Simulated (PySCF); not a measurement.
# C4H8N2: a tour of settings

Which settings matter for C4H8N2 (`[H]/N=C(\C)CN=C`)?

Computed with PySCF 2.14.0, with density-fitted response routines of our own, on a single molecule in the gas phase. Atoms are numbered from 0 throughout.

**1. Starting geometry**

14 atoms, charge 0, multiplicity 1; geometry from: GFN2-xTB.

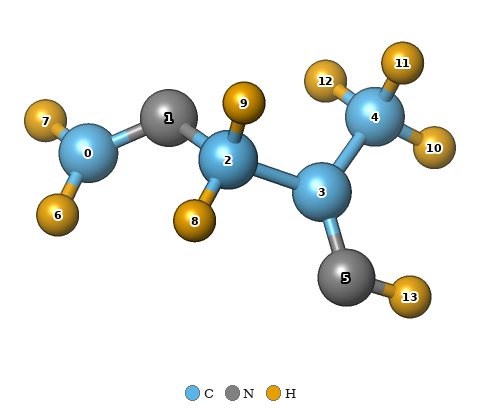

The starting geometry (carbon blue, nitrogen grey, hydrogen amber), atoms numbered.

**2. TDDFT and polarisability: PBE0/pcSseg-0**

The job: settings as JSON, then the geometry in Å.

```
{"job": {"kind": "uv", "xc": "PBE0", "basis": "pcSseg-0", "nstates": 12, "ntriplets": 2, "tda": false}, "charge": 0, "multiplicity": 1}
C      2.271689    -0.665462     0.904095
N      1.260076     0.064757     0.984345
C      0.601781     0.512649    -0.209807
C     -0.829234     0.026422    -0.206644
C     -1.620042     0.378003     1.016759
N     -1.221631    -0.617249    -1.211722
H      2.724172    -0.996269    -0.037153
H      2.741136    -0.994934     1.819519
H      1.093520     0.175574    -1.133579
H      0.589398     1.607772    -0.178224
H     -2.573497    -0.146840     1.034732
H     -1.806292     1.451123     1.030169
H     -1.039774     0.129182     1.902556
H     -2.191979    -0.925200    -1.177163
```

Level: TDDFT PBE0/pcSseg-0, vertical, gas phase, core orbitals frozen in the response.

Launch:

```console
> OMP_NUM_THREADS=1 python probes_run.py task.json out
```

This one command runs all jobs of the session in turn.

Output:

```text
coarse grid: 11432 points
cycle   1  E = -265.7330835195  dE =  7.042e-01  |g| = 3.813e-01  |ddm| = 3.745e+00
cycle   2  E = -265.6883842292  dE =  4.470e-02  |g| = 6.147e-01  |ddm| = 1.482e+00
cycle   3  E = -265.7714135592  dE = -8.303e-02  |g| = 6.821e-02  |ddm| = 8.421e-01
cycle   4  E = -265.7723589248  dE = -9.454e-04  |g| = 3.295e-02  |ddm| = 1.055e-01
cycle   5  E = -265.7725798577  dE = -2.209e-04  |g| = 1.357e-02  |ddm| = 5.031e-02
cycle   6  E = -265.7726191115  dE = -3.925e-05  |g| = 2.323e-03  |ddm| = 1.330e-02
cycle   7  E = -265.7726203339  dE = -1.222e-06  |g| = 6.775e-04  |ddm| = 3.611e-03
final grid: 109792 points
cycle   8  E = -265.7489309341  dE = -1.963e-05  |g| = 4.473e-03  |ddm| = 2.088e-02
cycle   9  E = -265.7489315478  dE = -6.138e-07  |g| = 4.264e-03  |ddm| = 1.054e-02
cycle  10  E = -265.7489360535  dE = -4.506e-06  |g| = 4.261e-04  |ddm| = 4.936e-03
cycle  11  E = -265.7489360882  dE = -3.469e-08  |g| = 1.975e-04  |ddm| = 5.656e-04
cycle  12  E = -265.7489360962  dE = -7.964e-09  |g| = 5.949e-05  |ddm| = 2.267e-04
cycle  13  E = -265.7489360970  dE = -7.917e-10  |g| = 1.225e-05  |ddm| = 7.750e-05
converged SCF energy = -265.7489360970

Static polarisability (au): isotropic 51.544, principal 37.960 51.452 65.219

Singlet excitations
state   eV       nm        f      main configurations
  1   4.8417    256.1   0.00326   H-1->L 0.83, H->L 0.10
  2   5.1904    238.9   0.01187   H->L 0.49, H->L+1 0.41
  3   6.0268    205.7   0.02334   H->L+1 0.57, H->L 0.35
  4   6.2098    199.7   0.01818   H-1->L+1 0.90
  5   7.5843    163.5   0.01427   H-2->L 0.85, H-2->L+1 0.10
  6   7.9730    155.5   0.06958   H->L+2 0.89
  7   8.0424    154.2   0.04226   H-3->L 0.45, H-3->L+1 0.42
  8   8.4058    147.5   0.02355   H-1->L+2 0.88
  9   8.6536    143.3   0.17374   H-1->L+3 0.37, H-3->L+1 0.22, H-3->L 0.22
 10   8.7221    142.1   0.05910   H->L+3 0.60, H-2->L+1 0.20
 11   8.8596    139.9   0.01306   H-4->L 0.70, H->L+3 0.11
 12   8.9717    138.2   0.10301   H-1->L+3 0.32, H-2->L+1 0.14, H-4->L 0.12

Triplet excitations (Tamm-Dancoff, eV): 3.8726 4.1924
```

Run time: 9.6 s. Hardware: 1 thread of Intel Xeon Platinum 8259CL at 2.50GHz, shared host.

Frontier orbitals and where they lie:

```
orbital     eV                        atoms
 HOMO−3  -9.21     C0 36 %, N1 35 %, N5 9 %
 HOMO−2  -8.83     N5 49 %, C3 25 %, H9 5 %
 HOMO−1  -7.08      N1 66 %, H6 7 %, H8 6 %
   HOMO  -6.96      N5 68 %, C4 7 %, C2 6 %
   LUMO  -0.25    C0 42 %, N1 32 %, C3 10 %
 LUMO+1   0.48    C3 37 %, N5 32 %, N1 13 %
 LUMO+2   2.38  H13 22 %, C4 17 %, H10 16 %
```

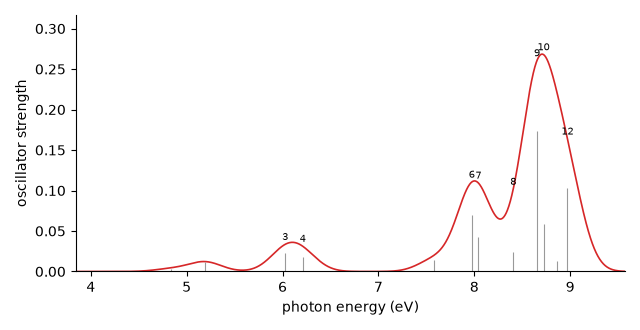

Absorption spectrum from the 12 singlet states computed; above the last one it falls off for lack of states. Lines are broadened to a width of 0.40 eV (Gaussian).

Ground-state properties from the same run:

```
           property  computed
  dipole moment (D)      0.74
polarisability (Å³)      7.64
 HOMO–LUMO gap (eV)      6.72
      −ε(HOMO) (eV)      6.96
```

**3. Excited states and response: OPBE/pcJ-1**

The job, as its differences from that of step 2:

```diff
@@ -1,2 +1,2 @@
-{"job": {"kind": "uv", "xc": "PBE0", "basis": "pcSseg-0", "nstates": 12, "ntriplets": 2, "tda": false}, "charge": 0, "multiplicity": 1}
+{"job": {"kind": "uv", "xc": "OPBE", "basis": "pcJ-1", "nstates": 12, "ntriplets": 0, "tda": true}, "charge": 0, "multiplicity": 1}
 C      2.271689    -0.665462     0.904095
```

Level: TDA OPBE/pcJ-1, vertical, gas phase, core orbitals frozen in the response.

Output:

```text
coarse grid: 11432 points
cycle   1  E = -266.5131819885  dE =  5.301e-01  |g| = 5.429e-01  |ddm| = 3.029e+00
cycle   2  E = -266.3797242506  dE =  1.335e-01  |g| = 9.252e-01  |ddm| = 1.762e+00
cycle   3  E = -266.5741368945  dE = -1.944e-01  |g| = 2.393e-01  |ddm| = 1.184e+00
cycle   4  E = -266.5871817862  dE = -1.304e-02  |g| = 5.594e-02  |ddm| = 2.082e-01
cycle   5  E = -266.5878720988  dE = -6.903e-04  |g| = 1.310e-02  |ddm| = 5.430e-02
cycle   6  E = -266.5878854814  dE = -1.338e-05  |g| = 1.052e-02  |ddm| = 1.613e-02
cycle   7  E = -266.5879101394  dE = -2.466e-05  |g| = 2.070e-03  |ddm| = 8.312e-03
cycle   8  E = -266.5879110675  dE = -9.280e-07  |g| = 6.132e-04  |ddm| = 2.551e-03
final grid: 109792 points
cycle   9  E = -266.5944096112  dE = -3.219e-04  |g| = 9.662e-03  |ddm| = 4.699e-02
cycle  10  E = -266.5943822638  dE =  2.735e-05  |g| = 1.396e-02  |ddm| = 2.451e-02
cycle  11  E = -266.5944277105  dE = -4.545e-05  |g| = 5.042e-03  |ddm| = 1.504e-02
cycle  12  E = -266.5944328775  dE = -5.167e-06  |g| = 1.731e-03  |ddm| = 4.668e-03
cycle  13  E = -266.5944335269  dE = -6.494e-07  |g| = 2.742e-04  |ddm| = 1.508e-03
cycle  14  E = -266.5944335412  dE = -1.434e-08  |g| = 1.214e-04  |ddm| = 3.964e-04
cycle  15  E = -266.5944335440  dE = -2.780e-09  |g| = 6.484e-05  |ddm| = 1.375e-04
cycle  16  E = -266.5944335449  dE = -9.165e-10  |g| = 1.275e-05  |ddm| = 5.513e-05
converged SCF energy = -266.5944335449

Static polarisability (au): isotropic 59.784, principal 44.166 60.156 75.031

Singlet excitations
state   eV       nm        f      main configurations
  1   4.4702    277.4   0.03038   H->L 0.93
  2   4.7320    262.0   0.00171   H-1->L 0.87
  3   5.3320    232.5   0.00760   H-1->L+1 0.71, H->L+1 0.20, H-1->L 0.08
  4   5.4629    227.0   0.00496   H->L+1 0.76, H-1->L+1 0.21
  5   6.1571    201.4   0.00636   H-2->L 0.86, H-2->L+1 0.11
  6   6.8636    180.6   0.05199   H->L+2 0.98
  7   6.9479    178.4   0.00374   H-1->L+2 0.97
  8   7.0231    176.5   0.02118   H-3->L+1 0.60, H-3->L 0.29
  9   7.3353    169.0   0.00624   H->L+3 0.95
 10   7.4792    165.8   0.03198   H-4->L 0.74, H-3->L+1 0.08
 11   7.5685    163.8   0.03422   H-1->L+3 0.84
 12   7.7562    159.9   0.02865   H->L+4 0.93
```

Run time: 44 s. Hardware: 1 thread of Intel Xeon Platinum 8259CL at 2.50GHz, shared host; peak memory 0.73 GiB.

Key values: HOMO -5.70 eV, LUMO -1.40 eV; lowest singlet 4.47 eV.

**4. Excited states and response: PBE0/def2-TZVP**

The job, as its differences from that of step 3:

```diff
@@ -1,2 +1,2 @@
-{"job": {"kind": "uv", "xc": "OPBE", "basis": "pcJ-1", "nstates": 12, "ntriplets": 0, "tda": true}, "charge": 0, "multiplicity": 1}
+{"job": {"kind": "uv", "xc": "PBE0", "basis": "def2-TZVP", "nstates": 3, "ntriplets": 5, "tda": true, "scf": {"level_shift": 0.3}}, "charge": 0, "multiplicity": 1}
 C      2.271689    -0.665462     0.904095
```

Method: TDA PBE0/def2-TZVP, vertical, gas phase, core orbitals frozen in the response.

Output:

```text
final grid: 109792 points
cycle   1  E = -266.3959050734  dE =  7.283e-01  |g| = 5.550e-01  |ddm| = 2.688e+00
cycle   2  E = -266.4326155388  dE = -3.671e-02  |g| = 4.983e-01  |ddm| = 1.158e+00
cycle   3  E = -266.4747538644  dE = -4.214e-02  |g| = 1.303e-01  |ddm| = 2.600e-01
cycle   4  E = -266.4783145319  dE = -3.561e-03  |g| = 3.057e-02  |ddm| = 1.096e-01
cycle   5  E = -266.4785485311  dE = -2.340e-04  |g| = 8.483e-03  |ddm| = 5.112e-02
cycle   6  E = -266.4785681593  dE = -1.963e-05  |g| = 3.078e-03  |ddm| = 2.014e-02
cycle   7  E = -266.4785710837  dE = -2.924e-06  |g| = 1.100e-03  |ddm| = 9.905e-03
cycle   8  E = -266.4785716393  dE = -5.556e-07  |g| = 3.280e-04  |ddm| = 4.972e-03
cycle   9  E = -266.4785717492  dE = -1.099e-07  |g| = 1.616e-04  |ddm| = 2.719e-03
cycle  10  E = -266.4785717783  dE = -2.913e-08  |g| = 8.256e-05  |ddm| = 1.429e-03
cycle  11  E = -266.4785717864  dE = -8.047e-09  |g| = 4.106e-05  |ddm| = 7.294e-04
cycle  12  E = -266.4785717886  dE = -2.243e-09  |g| = 2.115e-05  |ddm| = 3.710e-04
cycle  13  E = -266.4785717892  dE = -6.343e-10  |g| = 1.154e-05  |ddm| = 1.793e-04
level shift removed, Fock matrix diagonalised once more
converged SCF energy = -266.4785717892

Static polarisability (au): isotropic 63.462, principal 49.357 63.653 77.376

Singlet excitations
state   eV       nm        f      main configurations
  1   4.9741    249.3   0.00165   H-1->L 0.84, H->L 0.11
  2   5.3984    229.7   0.01513   H->L 0.49, H->L+1 0.40
  3   6.1158    202.7   0.02895   H->L+1 0.56, H->L 0.36

Triplet excitations (Tamm-Dancoff, eV): 4.0967 4.5467 4.9127 5.2434 6.1171
```

Wall time 39 s (1 thread of Intel Xeon Platinum 8259CL at 2.50GHz, shared host); peak memory 0.85 GiB.

In short: HOMO -7.28 eV, LUMO -0.50 eV; lowest singlet 4.97 eV.

**5. Shielding tensors: X3LYP/pcSseg-1**

The job, as its differences from that of step 4:

```diff
@@ -1,2 +1,2 @@
-{"job": {"kind": "uv", "xc": "PBE0", "basis": "def2-TZVP", "nstates": 3, "ntriplets": 5, "tda": true, "scf": {"level_shift": 0.3}}, "charge": 0, "multiplicity": 1}
+{"job": {"kind": "nmr", "xc": "X3LYP", "basis": "pcSseg-1", "pop": true, "scf": {"level_shift": 0.9, "max_cycle": 50}}, "charge": 0, "multiplicity": 1}
 C      2.271689    -0.665462     0.904095
```

Level: GIAO X3LYP/pcSseg-1 NMR shielding, non-relativistic, gas phase.

Output:

```text
final grid: 109792 points
cycle   1  E = -266.3456417938  dE =  8.356e-01  |g| = 8.565e-01  |ddm| = 3.153e+00
cycle   2  E = -266.5175083757  dE = -1.719e-01  |g| = 3.211e-01  |ddm| = 6.923e-01
cycle   3  E = -266.5397236288  dE = -2.222e-02  |g| = 1.292e-01  |ddm| = 2.903e-01
cycle   4  E = -266.5449643832  dE = -5.241e-03  |g| = 6.315e-02  |ddm| = 1.481e-01
cycle   5  E = -266.5466147933  dE = -1.650e-03  |g| = 3.242e-02  |ddm| = 8.207e-02
cycle   6  E = -266.5472099914  dE = -5.952e-04  |g| = 1.996e-02  |ddm| = 5.124e-02
cycle   7  E = -266.5474596273  dE = -2.496e-04  |g| = 1.349e-02  |ddm| = 3.298e-02
cycle   8  E = -266.5475716107  dE = -1.120e-04  |g| = 9.943e-03  |ddm| = 2.178e-02
cycle   9  E = -266.5476252047  dE = -5.359e-05  |g| = 7.698e-03  |ddm| = 1.488e-02
cycle  10  E = -266.5476543520  dE = -2.915e-05  |g| = 5.314e-03  |ddm| = 9.948e-03
cycle  11  E = -266.5476672585  dE = -1.291e-05  |g| = 4.418e-03  |ddm| = 6.926e-03
cycle  12  E = -266.5476743965  dE = -7.138e-06  |g| = 3.518e-03  |ddm| = 4.749e-03
cycle  13  E = -266.5476783420  dE = -3.946e-06  |g| = 2.751e-03  |ddm| = 3.293e-03
cycle  14  E = -266.5476805970  dE = -2.255e-06  |g| = 2.069e-03  |ddm| = 2.321e-03
cycle  15  E = -266.5476818295  dE = -1.232e-06  |g| = 1.561e-03  |ddm| = 1.632e-03
cycle  16  E = -266.5476824931  dE = -6.637e-07  |g| = 1.199e-03  |ddm| = 1.154e-03
cycle  17  E = -266.5476828671  dE = -3.739e-07  |g| = 9.174e-04  |ddm| = 8.300e-04
cycle  18  E = -266.5476830791  dE = -2.120e-07  |g| = 6.998e-04  |ddm| = 6.025e-04
cycle  19  E = -266.5476832001  dE = -1.210e-07  |g| = 5.320e-04  |ddm| = 4.397e-04
cycle  20  E = -266.5476832692  dE = -6.912e-08  |g| = 4.038e-04  |ddm| = 3.241e-04
cycle  21  E = -266.5476833090  dE = -3.983e-08  |g| = 3.046e-04  |ddm| = 2.394e-04
cycle  22  E = -266.5476833318  dE = -2.276e-08  |g| = 2.290e-04  |ddm| = 1.781e-04
cycle  23  E = -266.5476833448  dE = -1.301e-08  |g| = 1.721e-04  |ddm| = 1.333e-04
cycle  24  E = -266.5476833522  dE = -7.473e-09  |g| = 1.296e-04  |ddm| = 1.004e-04
cycle  25  E = -266.5476833565  dE = -4.309e-09  |g| = 9.765e-05  |ddm| = 7.601e-05
cycle  26  E = -266.5476833590  dE = -2.487e-09  |g| = 7.402e-05  |ddm| = 5.816e-05
cycle  27  E = -266.5476833605  dE = -1.450e-09  |g| = 5.607e-05  |ddm| = 4.423e-05
cycle  28  E = -266.5476833613  dE = -8.479e-10  |g| = 4.263e-05  |ddm| = 3.414e-05
cycle  29  E = -266.5476833618  dE = -4.961e-10  |g| = 3.241e-05  |ddm| = 2.612e-05
cycle  30  E = -266.5476833621  dE = -2.938e-10  |g| = 2.453e-05  |ddm| = 2.010e-05
level shift removed, Fock matrix diagonalised once more
converged SCF energy = -266.5476833621

GIAO shielding tensors (ppm)
atom      isotropic    diamagn.    paramagn.     s11        s22        s33       span
  0 C       26.622     252.600    -225.978    -70.695     40.650    109.911    180.605
  1 N     -146.932     329.205    -476.137   -524.083   -171.689    254.977    779.060
  2 C      102.114     248.559    -146.444     75.988    105.394    124.960     48.972
  3 C       -0.355     253.131    -253.486   -115.348     -7.528    121.811    237.159
  4 C      153.415     249.811     -96.396    130.534    145.548    184.163     53.629
  5 N      -83.961     321.884    -405.845   -382.530    -59.444    190.091    572.621
  6 H       24.161      30.686      -6.525     21.466     24.529     26.488      5.023
  7 H       24.674      29.139      -4.464     23.003     24.316     26.704      3.702
  8 H       28.030      32.751      -4.721     26.045     28.271     29.773      3.728
  9 H       26.918      30.806      -3.888     25.538     26.470     28.745      3.207
 10 H       30.450      30.177       0.274     27.541     29.041     34.769      7.229
 11 H       29.574      29.334       0.240     26.810     28.087     33.823      7.014
 12 H       28.528      30.082      -1.554     24.056     28.927     32.602      8.546
 13 H       21.662      32.372     -10.710     13.749     25.180     26.056     12.307
```

Run time: 36 s. Hardware: 1 thread of Intel Xeon Platinum 8259CL at 2.50GHz, shared host; peak memory 0.71 GiB.

Despite a large level shift, the SCF converged in 30 cycles.

The references, computed at this level on geometries of the same kind, shield at (ppm): ¹H TMS 31.81, ¹³C TMS 182.2, ¹⁵N NH3 266.7. Their shielding less the atom's gives the shift. The references are single molecules in the gas phase, so shifts against H2O, NH3, PH3, H3PO4 or CFCl3 are not on the usual liquid scales and can be off by tens of ppm. Atoms listed in one row are averaged.

```
        atoms                          environment  σ (ppm)  δ (ppm)
           C3              carbon bonded to 2 C, N     -0.4    182.5
           C0              carbon bonded to N, 2 H     26.6    155.5
           C2           carbon bonded to C, N, 2 H    102.1     80.1
           C4              carbon bonded to C, 3 H    153.4     28.8
          H13   hydrogen on a nitrogen bonded to C    21.66    10.15
           H6     hydrogen on a carbon bonded to N    24.16     7.65
           H7     hydrogen on a carbon bonded to N    24.67     7.14
       H8, H9  hydrogen on a carbon bonded to C, N    27.47     4.34
H10, H11, H12     hydrogen on a carbon bonded to C    29.52     2.29
           N1               nitrogen bonded to 2 C   -146.9    413.7
           N5              nitrogen bonded to C, H    -84.0    350.7
```

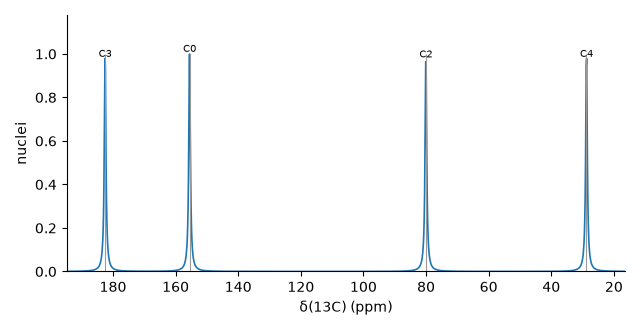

¹³C lines at the computed shifts, without couplings. Lines are broadened to a width of 0.62 ppm (Lorentzian).

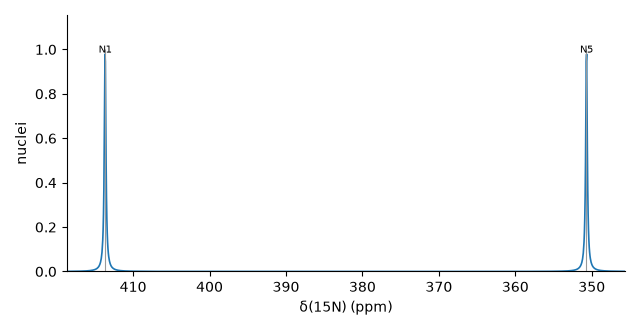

¹⁵N lines at the computed shifts, without couplings. Lines are broadened to a width of 0.25 ppm (Lorentzian).

The run also stored atomic charges by several schemes (e):

```
atoms  Mulliken    IAO  Hirshfeld  ESP fit
   C0      0.05  -0.11       0.01     0.20
   N1     -0.40  -0.26      -0.13    -0.49
   C2      0.09  -0.16      -0.02     0.16
   C3     -0.14   0.21       0.10     0.52
   C4     -0.10  -0.45      -0.11    -0.25
   N5     -0.30  -0.45      -0.24    -0.81
```

Mulliken charges:

C0 0.05; N1 -0.40; C2 0.09; C3 -0.14; C4 -0.10; N5 -0.30; H6 0.07; H7 0.09; H8 0.08; H9 0.11; H10 0.09; H11 0.10; H12 0.12; H13 0.14

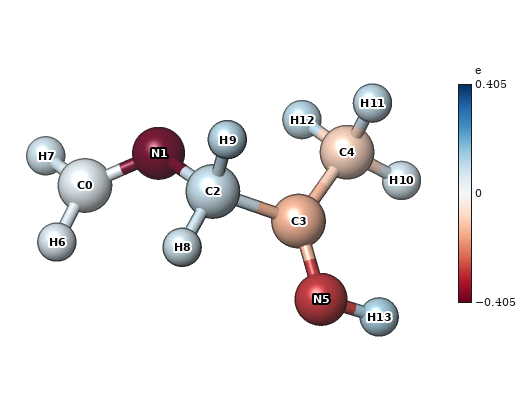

Mulliken charges, as colours on the atoms.

Mayer bond orders: C0–N1 1.99, N1–C2 0.96, C2–C3 0.97, C3–C4 1.01, C3–N5 2.14.

[end of part 1 of 2]
